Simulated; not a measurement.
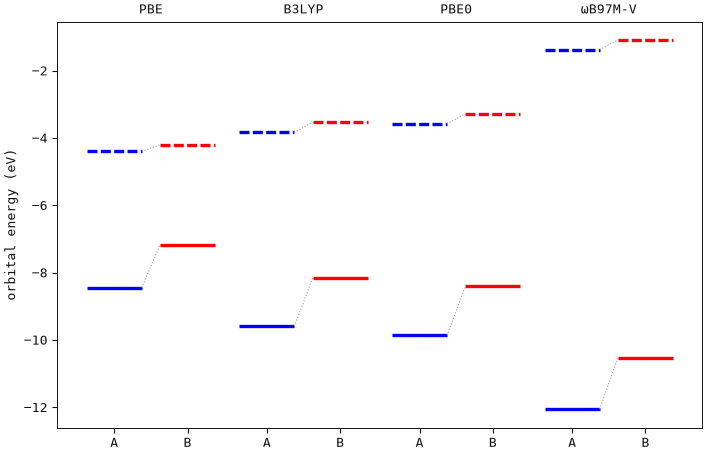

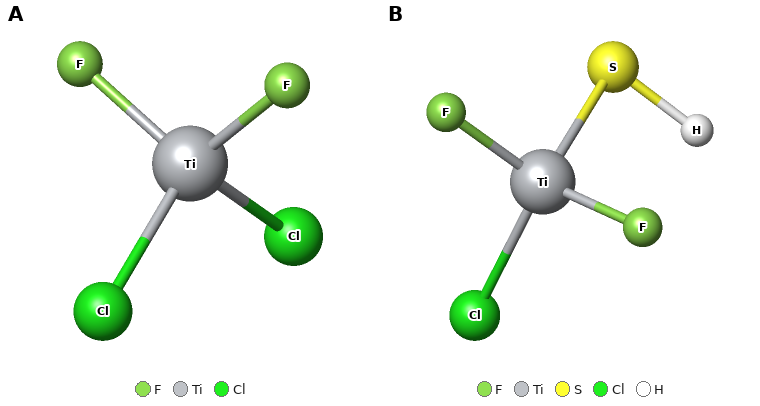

One change: A, TiCl₂F₂ (SMILES [F][Ti]([F])([Cl])[Cl]), becomes B, TiHSClF₂ (SMILES [F][Ti]([F])([SH])[Cl]). Cl on Ti is replaced by SH. HOMO (solid) and LUMO (dashed) computed in def2-TZVPP at PBE0-D4/def2-TZVP geometries, both minima by their frequencies, gas phase.

What does the change do to HOMO and LUMO?

PBE: the HOMO rises by 1.27 eV, the LUMO rises by 0.20 eV, and the separation goes from 4.05 to 2.97 eV. B3LYP: the HOMO rises by 1.43 eV, the LUMO rises by 0.30 eV, and the separation goes from 5.76 to 4.63 eV. PBE0: the HOMO rises by 1.46 eV, the LUMO rises by 0.30 eV, and the separation goes from 6.29 to 5.13 eV. ωB97M-V: the HOMO rises by 1.53 eV, the LUMO rises by 0.28 eV, and the separation goes from 10.68 to 9.43 eV.

Do the functionals agree on the effect?

They agree on the direction for both levels; the HOMO shift lies between 1.27 and 1.53 eV and the LUMO shift between 0.20 and 0.30 eV, while the separations themselves differ by up to 6.6 eV between functionals.
